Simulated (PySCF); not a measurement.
C$_{4}$H$_{12}$O$_{2}$Sn$_{2}$

Input file:

```
{"job": {"kind": "uv", "xc": "PBE0", "basis": "def2-SVPD", "ip": false, "nstates": 10}, "charge": 0, "multiplicity": 1}
Sn    -1.171502    -0.770304    -0.458926
C     -2.547858     0.031651    -1.892234
C     -1.559206    -2.747409     0.271779
O     -0.749842     0.523194     1.027026
Sn     1.170582     0.788134     0.475230
C      1.546543     2.764011    -0.264035
C      2.534750    -0.041862     1.903719
O      0.749445    -0.510126    -1.007604
H     -3.572515    -0.300107    -1.673997
H     -2.499428     1.127997    -1.849039
H     -2.261495    -0.307777    -2.897940
H     -0.678626    -3.371698     0.066108
H     -1.713838    -2.687420     1.358315
H     -2.445987    -3.188080    -0.203811
H      1.764416     2.693443    -1.338963
H      2.391536     3.236609     0.254661
H      0.638672     3.365274    -0.116431
H      2.022850    -0.106672     2.874136
H      2.801359    -1.053331     1.567272
H      3.442554     0.568624     2.004063
```

Run with:

```sh
OMP_NUM_THREADS=1 python probes_run.py task.json out
```

Geometry: PBE0-D3(BJ)/def2-SVP; core potentials replace the inner electrons of Sn.

All numbers below come from PBE0/def2-SVPD, SCF density, gas phase, scalar-relativistic core potentials on the heavy atoms (PySCF 2.14.0).

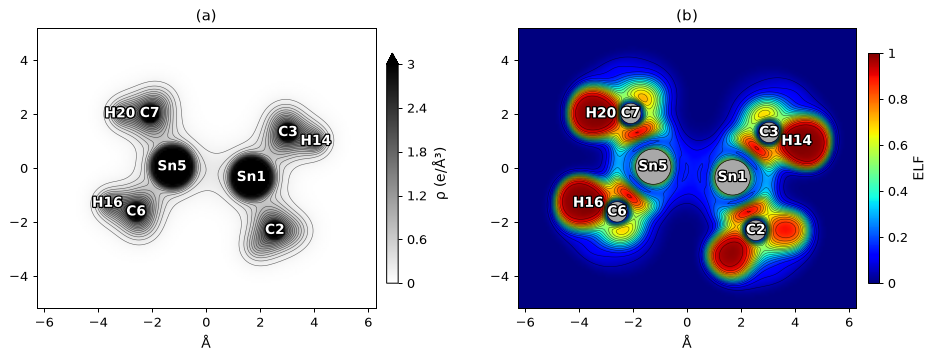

Figure 1. (a) electron density; (b) ELF on the plane of atoms C3, Sn1 and Sn5. Grey discs cover the atomic cores in the ELF map.

Q: What does the map show?

A: Atoms in the plane: Sn, C and H.
C–Sn (2.14 Å): the density is about 0.7 e/Å³ at the midpoint; the ELF peaks at about 0.90 in the valence shell of C, 0.7 Å from its nucleus, and drops to about 0.20 between the two atoms.
Sn–Sn (2.96 Å): ρ at the midpoint is about 0.27 e/Å³; the ELF is about 0.15 at the midpoint.
C–H (1.10 Å): the density is about 1.9 e/Å³ at the midpoint; the ELF climbs to about 1 towards the hydrogen, as it does in any bond to H (an ordinary covalent bond to hydrogen).

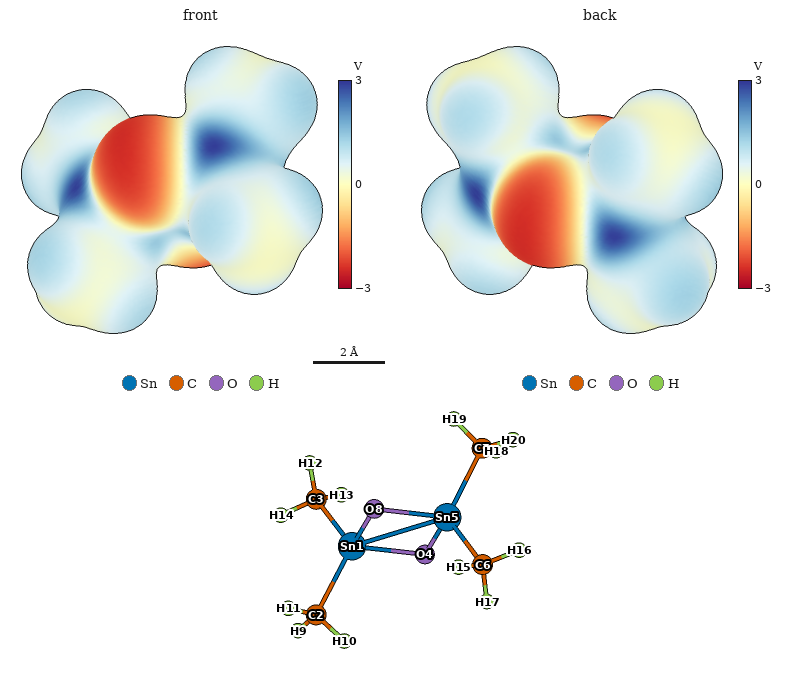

Figure 2. The molecular electrostatic potential painted on the density surface at 0.004 e/bohr³, seen from the front and from behind; red is negative and blue positive. The bare structure is drawn below in the same view.

Q: Where is the surface potential most negative and most positive?

A: The most negative region (about −2.4 V) lies over O4 and O8, the most positive (about +2.8 V) over Sn1 and Sn5.

Q: What dipole moment does the calculation give?

A: Its dipole moment is 0.03 D.

Timing: the TDDFT PBE0/def2-SVPD run behind this (20 atoms in its input) took 2.7 min (wall time) on one thread of Intel Xeon Platinum 8375C, with a peak memory of 1.5 GiB. The host was shared with other jobs, which can slow a run.
